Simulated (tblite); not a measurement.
**Run report: C₄H₁₂GeO, geometry relaxation**

C₄H₁₂GeO, SMILES CCCC[O][GeH3], computed with GFN2-xTB geometry optimisation, gas phase (tblite 0.8.0).

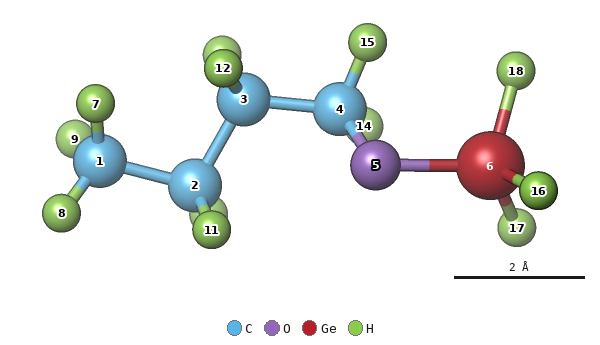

The input geometry (ball-and-stick view, seen on its broad side; atoms are numbered from 1 in the order of the input). Sticks mark near contacts. Bond lengths as drawn: C–C 1.49 to 1.54 Å, C–H 1.08 to 1.14 Å, C–O 1.38 Å, Ge–H 1.55 to 1.57 Å and Ge–O 1.80 Å.

**The input**
```
{"job": {"kind": "relax", "xc": "GFN2-xTB", "basis": "xTB"}, "charge": 0, "multiplicity": 1}
C     -2.876500    -0.235900     0.087300
C     -1.455000    -0.177200    -0.452500
C     -0.618000     0.292800     0.755100
C      0.835300     0.425700     0.434200
O      1.447800    -0.755400     0.051800
Ge     3.170400    -0.356600    -0.267500
H     -2.822100    -0.407900     1.181400
H     -3.451600    -1.051000    -0.360500
H     -3.354300     0.768100    -0.040400
H     -1.379700     0.479300    -1.311200
H     -1.135500    -1.221100    -0.687100
H     -0.792300    -0.349600     1.654500
H     -1.009000     1.320500     1.005500
H      1.075800     1.210600    -0.301200
H      1.336900     0.748300     1.400700
H      4.039100    -1.639200    -0.068500
H      3.394100     0.234400    -1.682200
H      3.585800     0.720600     0.794800
```

The first line tells a small driver script what to run in tblite; the rest is the geometry in Å.

Command:
```bash
OMP_NUM_THREADS=1 python <driver script> task.json out
```

**What the program printed**
```
step      E/eV     max force
  0    -562.25228    2.098
  1    -562.44092    0.808
  2    -562.52456    0.611
  3    -562.58404    0.560
  4    -562.61454    0.387
  5    -562.63404    0.307
  6    -562.64988    0.390
  7    -562.67012    0.399
  8    -562.68957    0.364
  9    -562.70663    0.300
 10    -562.72159    0.342
 11    -562.73665    0.410
 12    -562.75377    0.410
 13    -562.77453    0.319
 14    -562.79733    0.421
 15    -562.81759    0.380
 16    -562.83325    0.292
 17    -562.84572    0.258
 18    -562.85630    0.234
 19    -562.86592    0.239
 20    -562.87515    0.244
 21    -562.88421    0.249
 22    -562.89329    0.231
 23    -562.90212    0.178
 24    -562.90924    0.186
 25    -562.91402    0.163
 26    -562.91715    0.151
 27    -562.91953    0.119
 28    -562.92182    0.118
 29    -562.92417    0.146
 30    -562.92627    0.129
 31    -562.92782    0.086
 32    -562.92893    0.094
 33    -562.93011    0.089
 34    -562.93200    0.096
 35    -562.93419    0.095
 36    -562.93567    0.100
 37    -562.93675    0.075
 38    -562.93755    0.063
 39    -562.93834    0.081
 40    -562.93907    0.066
 41    -562.93976    0.070
 42    -562.94059    0.077
 43    -562.94174    0.112
 44    -562.94305    0.127
 45    -562.94411    0.085
 46    -562.94479    0.064
 47    -562.94540    0.072
 48    -562.94632    0.094
 49    -562.94767    0.119
 50    -562.94920    0.091
 51    -562.95058    0.092
 52    -562.95181    0.088
 53    -562.95298    0.092
 54    -562.95404    0.072
 55    -562.95485    0.057
 56    -562.95540    0.052
 57    -562.95584    0.074
 58    -562.95622    0.073
 59    -562.95652    0.057
 60    -562.95679    0.035
 61    -562.95707    0.032
 62    -562.95723    0.033
 63    -562.95754    0.036
 64    -562.95780    0.038
 65    -562.95816    0.044
 66    -562.95858    0.058
 67    -562.95910    0.050
 68    -562.95966    0.052
 69    -562.96028    0.060
 70    -562.96104    0.080
 71    -562.96189    0.088
 72    -562.96274    0.059
 73    -562.96347    0.056
 74    -562.96401    0.049
 75    -562.96441    0.047
 76    -562.96475    0.037
 77    -562.96505    0.034
 78    -562.96534    0.034
 79    -562.96563    0.040
 80    -562.96587    0.030
 81    -562.96602    0.023
 82    -562.96613    0.020
 83    -562.96623    0.033
 84    -562.96637    0.035
 85    -562.96654    0.026
 86    -562.96665    0.023
 87    -562.96675    0.024
 88    -562.96686    0.030
 89    -562.96703    0.034
 90    -562.96719    0.028
 91    -562.96730    0.022
 92    -562.96735    0.017
 93    -562.96740    0.016
 94    -562.96747    0.016
 95    -562.96754    0.013
 96    -562.96758    0.008
```

**Trajectory as extended XYZ (Å, eV, eV/Å), 6 of the 97 frames kept, from step=0 to step=96**
```
18
Properties=species:S:1:pos:R:3:forces:R:3 step=0 energy=-562.25228
C    -2.8765   -0.2359    0.0873   -0.5900   0.6260   0.3810
C    -1.4550   -0.1772   -0.4525    0.0970  -1.3650   1.2610
C    -0.6180    0.2928    0.7551   -0.9390   0.9910  -0.3550
C     0.8353    0.4257    0.4342    0.8570   1.0540   1.5990
O     1.4478   -0.7554    0.0518    1.0210  -0.6550  -0.4920
Ge    3.1704   -0.3566   -0.2675    0.8280  -0.4950   0.1070
H    -2.8221   -0.4079    1.1814   -0.3010  -0.0950  -0.6610
H    -3.4516   -1.0510   -0.3605   -0.0970   0.5020  -0.0070
H    -3.3543    0.7681   -0.0404    0.0640  -1.0220  -0.0430
H    -1.3797    0.4793   -1.3112    0.2260  -0.0660  -0.0050
H    -1.1355   -1.2211   -0.6871   -0.0450   0.8280  -0.1960
H    -0.7923   -0.3496    1.6545    0.3230   0.2990  -0.9020
H    -1.0090    1.3205    1.0055    0.4540  -0.7730   0.0220
H     1.0758    1.2106   -0.3012   -0.5540   0.1090   0.0240
H     1.3369    0.7483    1.4007   -0.3720   0.1740  -0.5740
H     4.0391   -1.6392   -0.0685   -0.5470   0.5320  -0.1640
H     3.3941    0.2344   -1.6822   -0.2340  -0.1800   0.4630
H     3.5858    0.7206    0.7948   -0.1910  -0.4630  -0.4600
18
Properties=species:S:1:pos:R:3:forces:R:3 step=19 energy=-562.86592
C    -2.9572   -0.2750    0.0412    0.1350  -0.0140  -0.0830
C    -1.4660   -0.2297   -0.3131    0.0510   0.0400   0.0300
C    -0.6050    0.3240    0.8309    0.0820  -0.0590  -0.0630
C     0.8512    0.6505    0.4665   -0.0540  -0.1280  -0.0470
O     1.5993   -0.5286    0.1900   -0.0790   0.0490   0.0310
Ge    3.2925   -0.4069   -0.2571   -0.1170   0.0920  -0.0390
H    -3.1261   -0.6366    1.0561    0.0890   0.0240  -0.1220
H    -3.4676   -0.9406   -0.6523   -0.0460   0.0140   0.0480
H    -3.4024    0.7120   -0.0608    0.0070   0.0190   0.1340
H    -1.3497    0.3971   -1.2071    0.1040  -0.1540   0.1510
H    -1.1321   -1.2429   -0.5518    0.0920   0.1340  -0.0200
H    -0.5773   -0.4070    1.6446   -0.0530   0.0400  -0.0620
H    -1.0611    1.2406    1.2174    0.0440  -0.0200  -0.0650
H     0.9114    1.3329   -0.3956   -0.1850  -0.0580   0.1170
H     1.3108    1.1493    1.3299   -0.0450   0.1350  -0.0350
H     3.7932   -1.7955   -0.1918   -0.0400  -0.1780   0.0670
H     3.3945    0.1357   -1.6520    0.0080   0.0850  -0.0390
H     3.9829    0.5270    0.6991    0.0080  -0.0220  -0.0020
18
Properties=species:S:1:pos:R:3:forces:R:3 step=38 energy=-562.93755
C    -2.8891   -0.3036    0.0177   -0.0270  -0.0200  -0.0070
C    -1.3999   -0.2642   -0.2977    0.0100   0.0290   0.0130
C    -0.6110    0.3324    0.8663    0.0260   0.0380   0.0180
C     0.8034    0.7374    0.4695    0.0250   0.0120   0.0030
O     1.5834   -0.4240    0.2645    0.0270   0.0300  -0.0270
Ge    3.2462   -0.4233   -0.2621   -0.0460  -0.0400   0.0170
H    -3.0724   -0.7998    0.9678    0.0180  -0.0280  -0.0030
H    -3.4326   -0.8361   -0.7576   -0.0260  -0.0080  -0.0350
H    -3.2827    0.7097    0.0792   -0.0210  -0.0330   0.0260
H    -1.2440    0.3509   -1.1860    0.0100   0.0100  -0.0440
H    -1.0260   -1.2646   -0.5208   -0.0130   0.0120   0.0470
H    -0.5466   -0.3917    1.6800   -0.0220   0.0120   0.0040
H    -1.1293    1.2200    1.2356    0.0080   0.0230  -0.0040
H     0.7665    1.3435   -0.4461    0.0280  -0.0070   0.0210
H     1.2544    1.3533    1.2607   -0.0350  -0.0290  -0.0150
H     3.5361   -1.8793   -0.2103    0.0240  -0.0080   0.0040
H     3.3545    0.1466   -1.6502    0.0040   0.0240  -0.0010
H     4.0806    0.3990    0.6837    0.0090  -0.0180  -0.0180
18
Properties=species:S:1:pos:R:3:forces:R:3 step=58 energy=-562.95622
C    -2.8620   -0.3849    0.0226   -0.0050  -0.0160   0.0070
C    -1.3787   -0.2405   -0.2935    0.0090   0.0120   0.0090
C    -0.6280    0.4415    0.8479    0.0020   0.0090   0.0190
C     0.8136    0.7799    0.4846    0.0070  -0.0030  -0.0070
O     1.5510   -0.4084    0.2790    0.0180  -0.0130   0.0160
Ge    3.2060   -0.4675   -0.2684   -0.0340  -0.0650   0.0040
H    -3.0119   -1.0497    0.8704    0.0070   0.0040   0.0020
H    -3.3952   -0.7928   -0.8331   -0.0060  -0.0090   0.0190
H    -3.2944    0.5834    0.2702   -0.0020  -0.0220  -0.0350
H    -1.2588    0.3514   -1.2040    0.0000   0.0120  -0.0010
H    -0.9408   -1.2236   -0.4725    0.0110   0.0260  -0.0200
H    -0.6294   -0.2065    1.7251    0.0140  -0.0240   0.0110
H    -1.1339    1.3727    1.1120   -0.0060   0.0280   0.0050
H     0.8244    1.3965   -0.4233    0.0080   0.0150  -0.0130
H     1.2718    1.3643    1.2936   -0.0250   0.0110  -0.0020
H     3.4396   -1.9367   -0.2658   -0.0060   0.0220  -0.0100
H     3.3124    0.1534   -1.6342    0.0120   0.0070  -0.0100
H     4.1055    0.2738    0.6834   -0.0040   0.0070   0.0060
18
Properties=species:S:1:pos:R:3:forces:R:3 step=77 energy=-562.96505
C    -2.8204   -0.4574    0.0251    0.0140  -0.0130  -0.0200
C    -1.3627   -0.1663   -0.3041    0.0130  -0.0090  -0.0230
C    -0.6353    0.5159    0.8511   -0.0040   0.0030  -0.0140
C     0.8165    0.8188    0.4960   -0.0070   0.0030  -0.0060
O     1.5194   -0.3971    0.3276    0.0010   0.0190  -0.0070
Ge    3.1544   -0.5226   -0.2616    0.0000   0.0010  -0.0010
H    -2.8920   -1.1314    0.8750   -0.0070  -0.0010   0.0210
H    -3.3132   -0.9231   -0.8247   -0.0150  -0.0110   0.0000
H    -3.3510    0.4604    0.2680    0.0000   0.0170   0.0080
H    -1.3069    0.4720   -1.1895   -0.0190   0.0160   0.0070
H    -0.8448   -1.0978   -0.5343    0.0010  -0.0290  -0.0180
H    -0.6564   -0.1336    1.7277    0.0220   0.0000   0.0010
H    -1.1347    1.4529    1.1047   -0.0020   0.0270   0.0070
H     0.8522    1.4099   -0.4291   -0.0050   0.0020   0.0070
H     1.2821    1.4160    1.2906   -0.0090  -0.0190   0.0210
H     3.3251   -1.9982   -0.3118   -0.0060  -0.0020   0.0200
H     3.2653    0.1305   -1.6136    0.0000   0.0030   0.0080
H     4.0935    0.1575    0.6971    0.0250  -0.0080  -0.0120
18
Properties=species:S:1:pos:R:3:forces:R:3 step=96 energy=-562.96758
C    -2.8071   -0.4808    0.0289    0.0000  -0.0020   0.0010
C    -1.3624   -0.1497   -0.3211    0.0020   0.0020  -0.0030
C    -0.6404    0.5313    0.8388    0.0010  -0.0010  -0.0010
C     0.8146    0.8430    0.5044    0.0020  -0.0020  -0.0010
O     1.5233   -0.3693    0.3400    0.0010  -0.0010  -0.0040
Ge    3.1492   -0.5366   -0.2593   -0.0020   0.0010  -0.0020
H    -2.8482   -1.1473    0.8873    0.0000  -0.0060   0.0020
H    -3.3014   -0.9686   -0.8082    0.0020   0.0070   0.0040
H    -3.3580    0.4250    0.2739   -0.0040   0.0020  -0.0040
H    -1.3394    0.5076   -1.1937   -0.0010   0.0030  -0.0070
H    -0.8265   -1.0649   -0.5767    0.0010  -0.0010  -0.0020
H    -0.6615   -0.1236    1.7116    0.0040   0.0010   0.0070
H    -1.1450    1.4654    1.0956   -0.0020   0.0010   0.0030
H     0.8641    1.4427   -0.4140   -0.0060   0.0010   0.0030
H     1.2638    1.4306    1.3152   -0.0020   0.0030   0.0020
H     3.2662   -2.0178   -0.2973    0.0030  -0.0010   0.0010
H     3.2680    0.1111   -1.6133    0.0000  -0.0070   0.0030
H     4.1317    0.1081    0.6818    0.0000   0.0020  -0.0010
```

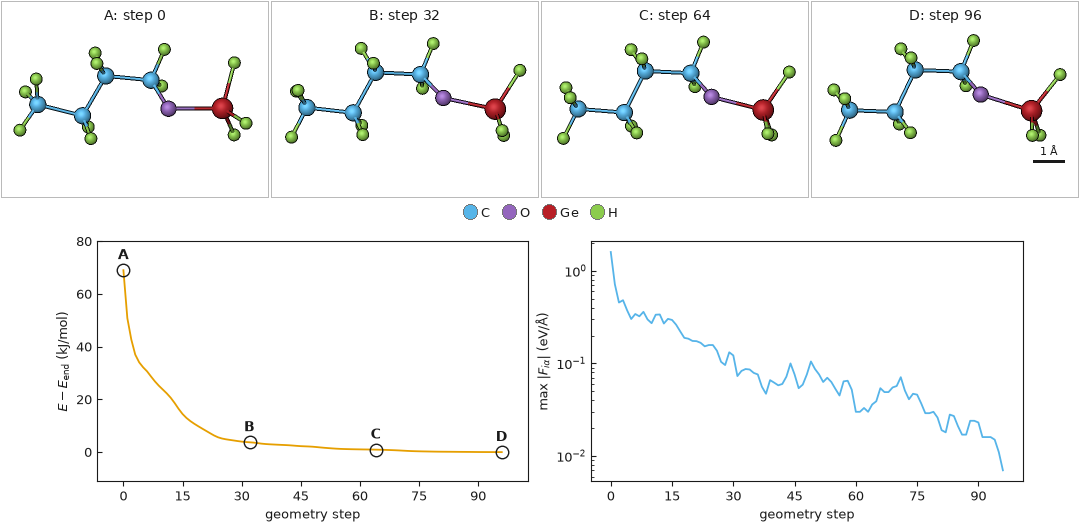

Frames of the relaxation (ball-and-stick view, seen on its broad side) above the curves, on which the letters mark them (steps are counted from 0).

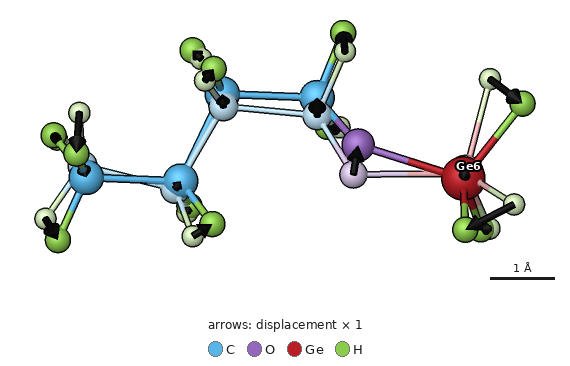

Start (faint) and end (solid) with the displacements as black arrows, at true length (ball-and-stick view, seen on its broad side). The two geometries are laid on each other by the best rigid fit. The largest move after the best rigid fit is that of H16, 0.88 Å. Largest moves by element: H 0.88 Å, O 0.50 Å, C 0.43 Å, Ge 0.18 Å. Among the contacts that change: Ge6–H16 1.562 → 1.486 Å, Ge6–H18 1.569 → 1.506 Å, O5–Ge6 1.797 → 1.741 Å, Ge6–H17 1.549 → 1.506 Å. Among the angles that change: C4–O5–Ge6 106.5° → 126.2°, O5–Ge6–H16 109.2° → 100.3°, C1–C2–C3 103.9° → 111.8°. After 96 geometry steps the energy has fallen by 69.0 kJ/mol. The largest force component goes from 1.6 to 0.007 eV/Å. (Atoms are counted from 1 in the order of the input.)

**Summary**

| quantity | value |
| --- | --- |
| outcome | converged |
| total energy | −562.9676 eV |
| hardware | 1 CPU thread, shared host |
| wall time | 0.63 s |
| peak memory | 0.18 GiB |

Hardware used: one thread of Arm Neoverse V1. The machine was shared with other jobs.
